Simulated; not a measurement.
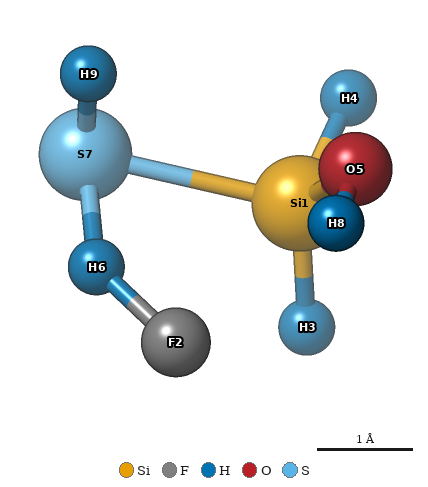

This is the input geometry for a constrained relaxation of SiH₅SOF. Style: ball-and-stick. Shown from a free direction.

The reaction that was planned forms Si1–S7, F2–H6 and breaks Si1–F2, H6–S7 (atoms numbered from 1 in input order).

Computed with RKS PBE0-D4/def2-SVP.

Input
```yaml
crystal:
  periodic: [false, false, false]
  atoms:
    - {symbol: Si, position_ang: [-0.876200, -0.242100, 0.127200]}
    - {symbol: F, position_ang: [0.672600, 0.692000, -1.460100]}
    - {symbol: H, position_ang: [-1.389800, -0.581700, -1.176000]}
    - {symbol: H, position_ang: [-1.509800, -0.899200, 1.259100]}
    - {symbol: O, position_ang: [-0.731300, 1.252700, 0.689100]}
    - {symbol: H, position_ang: [1.281900, -0.297400, -0.880100]}
    - {symbol: S, position_ang: [1.167900, -1.330800, 0.198000]}
    - {symbol: H, position_ang: [-0.313500, 1.920300, 0.140800]}
    - {symbol: H, position_ang: [1.698300, -0.513900, 1.102000]}
basis:
  gaussian: {orbitals: def2-SVP}
hamiltonian: {xc: pbe0, dispersion: d4}
relax: {f_tol: 0.04, max_steps: 150, escape_saddle: false, constraints: [{distance: [0, 6]}, {distance: [1, 5]}, {distance: [0, 1]}, {distance: [5, 6]}]}
```

Command:
```bash
dft run in.yaml --threads 4 --pin off --events-out ev --progress --plain --max-ram 9574MiB
```

What does the optimiser find from here?

Answer. The atom that moves furthest after the best rigid fit is H8 (0.32 Å). By element the largest moves are H 0.32 Å, F 0.17 Å, S 0.09 Å, O 0.08 Å, Si 0.03 Å. Among the contacts that change: Si1–H3 1.441 → 1.479 Å, Si1–O5 1.603 → 1.641 Å, Si1–H4 1.454 → 1.488 Å, S7–H9 1.329 → 1.353 Å. Among the angles between lasting bonds that change: Si1–O5–H8 119.2° → 104.1°, H3–Si1–H4 116.2° → 110.2°, H4–Si1–O5 100.8° → 105.2°. The energy falls by 20.0 kJ/mol in 7 geometry steps. Largest force component left free by the constraints: 1.3 eV/Å at the start, 0.0098 eV/Å at the end. Cost: 27 s on 4 threads of Intel Xeon @ 2.50GHz, on a shared host.

The structure at the end:

```xyz
9

Si   -0.8597   -0.2456    0.1539
F     0.6247    0.8404   -1.3979
H    -1.4865   -0.6439   -1.1256
H    -1.5234   -0.9418    1.2889
O    -0.6986    1.3129    0.6413
H     1.2658   -0.1288   -0.8180
S     1.2049   -1.2967    0.1178
H    -0.1702    1.7312   -0.0695
H     1.6430   -0.6278    1.2090
```

After the run, drawn alike:

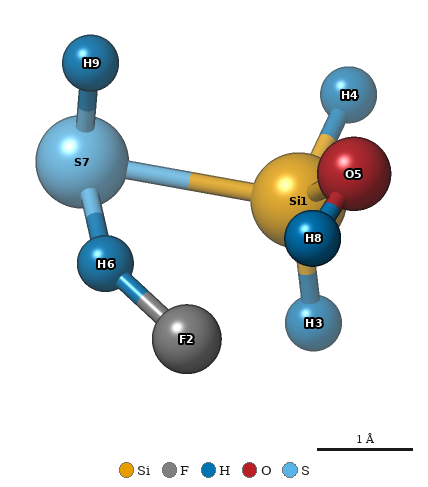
